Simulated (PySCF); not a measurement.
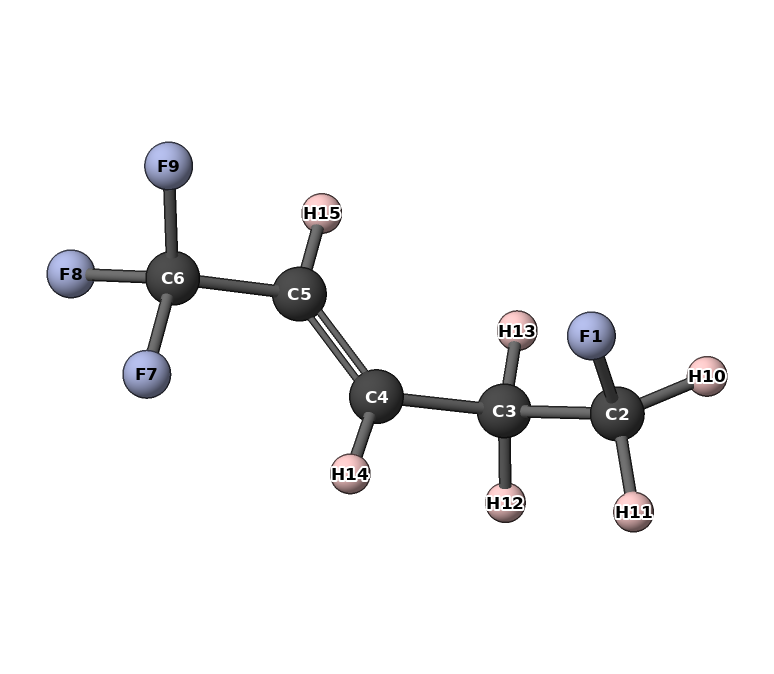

The questions are on isotropic NMR shieldings of the F atoms. Geometry: an image of a reaction path computed with GFN2-xTB, not a minimum. Level of theory: GIAO PBE0/pcSseg-1 NMR shielding, non-relativistic, gas phase (PySCF 2.14.0).

Q: Which F atom is the most shielded (lowest chemical shift)?

A: F1 (419.4 ppm).

Q: Which F atom is the least shielded (highest chemical shift)?

A: F8 (245.4 ppm).

Q: How wide is the range of F shifts?

A: 174.0 ppm.

Give the isotropic NMR shieldings of the F atoms atom by atom.

```json
{"atom": "F1", "σ (ppm)": "419.4"}
{"atom": "F7", "σ (ppm)": "268.8"}
{"atom": "F8", "σ (ppm)": "245.4"}
{"atom": "F9", "σ (ppm)": "248.6"}
```

The PBE0/pcSseg-1 NMR shielding run behind this (15 atoms in its input) took 26 s (wall time) on one thread of Intel Xeon Platinum 8488C, with a peak memory of 0.83 GiB. The host was shared with other jobs, which can slow a run.
